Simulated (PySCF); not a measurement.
C4H11NSi2 (SMILES C/N=C/[SiH]1C[SiH2]C1)

The calculation's input:

```
{"job": {"kind": "nmr", "xc": "PBE0", "basis": "pcSseg-1"}, "charge": 0, "multiplicity": 1}
C      2.985285    -1.254269    -0.601655
N      1.606137    -0.945433    -0.395948
C      1.246003    -0.191541     0.543681
Si    -0.580484     0.228791     0.768816
C     -1.756580    -0.784255    -0.350470
Si    -2.249891     0.770717    -1.358280
C     -1.112770     1.800643    -0.201866
H      3.101626    -2.338456    -0.564312
H      3.262221    -0.928366    -1.605601
H      3.657368    -0.787044     0.133503
H      1.988879     0.247984     1.233562
H     -0.874898     0.251342     2.210477
H     -1.255214    -1.555935    -0.926460
H     -2.578703    -1.263493     0.173520
H     -1.837345     0.760063    -2.762726
H     -3.668580     1.130904    -1.265978
H     -0.305441     2.325546    -0.705641
H     -1.636373     2.539120     0.398961
```

Command:

```sh
OMP_NUM_THREADS=1 python probes_run.py task.json out
```

Geometry: GFN2-xTB.

All numbers below come from PBE0/pcSseg-1, SCF density, gas phase, non-relativistic in PySCF 2.14.0.

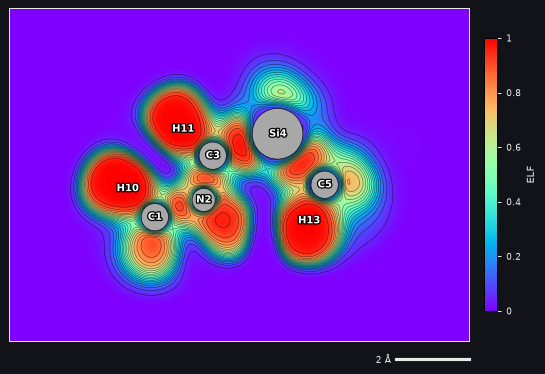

Figure 1. Electron localisation function on the plane of atoms C3, Si4 and C5. Grey discs cover the atomic cores.

> Read the bonding off the picture.

The section cuts through C, N, Si and H sites.
C–N (1.26 Å): the ELF peaks at about 0.90 between the atoms: a multiple bond.
C–Si (1.89 Å): the ELF peaks at about 1 between the atoms, as expected for localised, covalent bonding.
C–H (1.09 Å): the ELF climbs to about 1 towards the hydrogen, as it does in any bond to H (a covalent bond by its length).
C–N (1.43 Å): the ELF peaks at about 0.95 between the atoms: a covalent bond.
The ELF also peaks beside N2, away from the bonds: lone-pair regions.

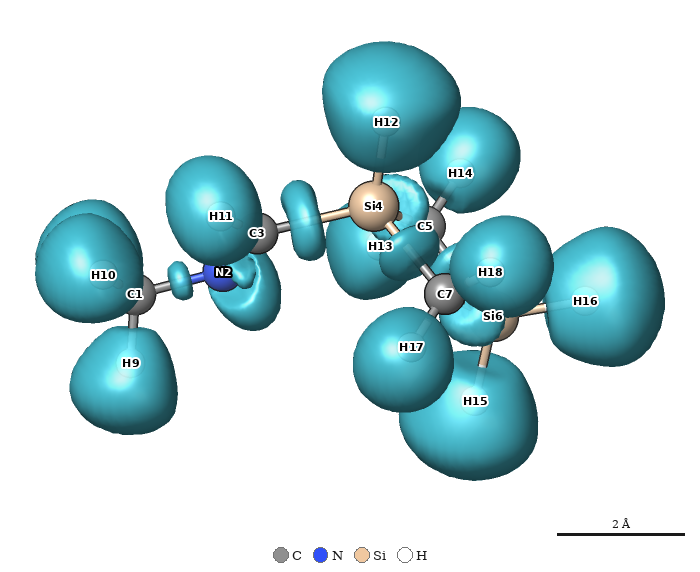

Figure 2. Isosurface of the electron localisation function at 0.85 (cyan), seen from one side. Core shells and regions of very low density are left out.

> Identify the bonds, lone pairs and shells in this picture.

At this value the surface marks out two regions between bonded C–N atoms (shared pairs), five regions between bonded C–Si atoms (shared pairs), eleven regions around hydrogen nuclei and one lobe on N, pointing away from the bonds (lone pairs).

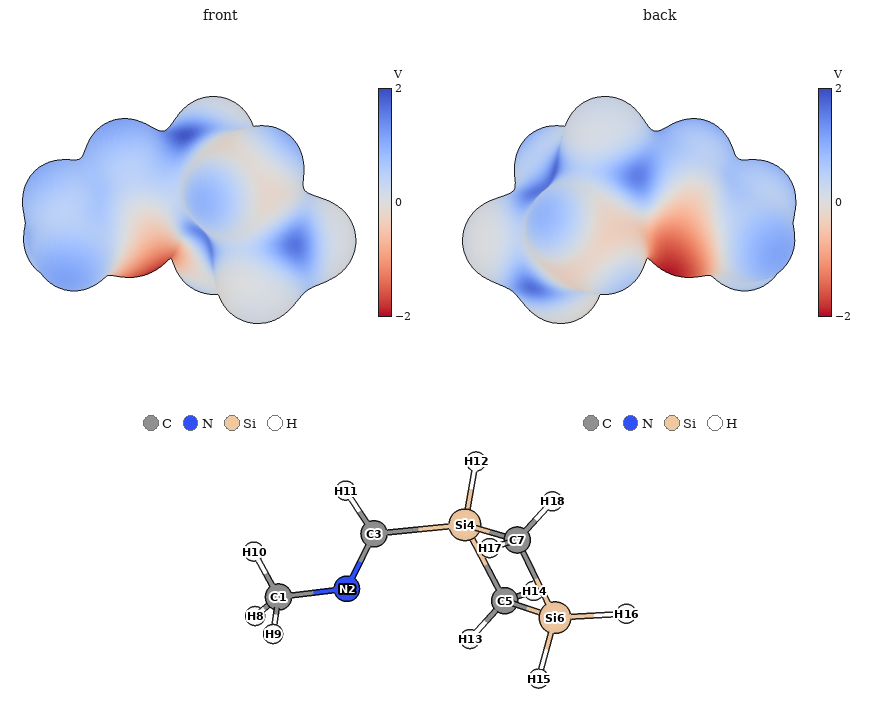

Figure 3. The molecular electrostatic potential painted on the density surface at 0.004 e/bohr³, seen from the front and from behind; the colour scale runs from red (negative) to blue (positive). The bare structure is drawn below in the same view.

> Describe the electrostatic potential map.

The most negative region (about −1.9 V) lies over N2, the most positive (about +1.7 V) over Si4. N2 is a likely acceptor of a hydrogen bond.

> What dipole moment does the calculation give?

Its dipole moment is 1.41 D.

Cost: the PBE0/pcSseg-1 NMR shielding run behind this (18 atoms in its input) needed 25 s of wall time on one thread of AMD EPYC 9R45, with a peak memory of 0.85 GiB. The host was shared, so the time is rough.
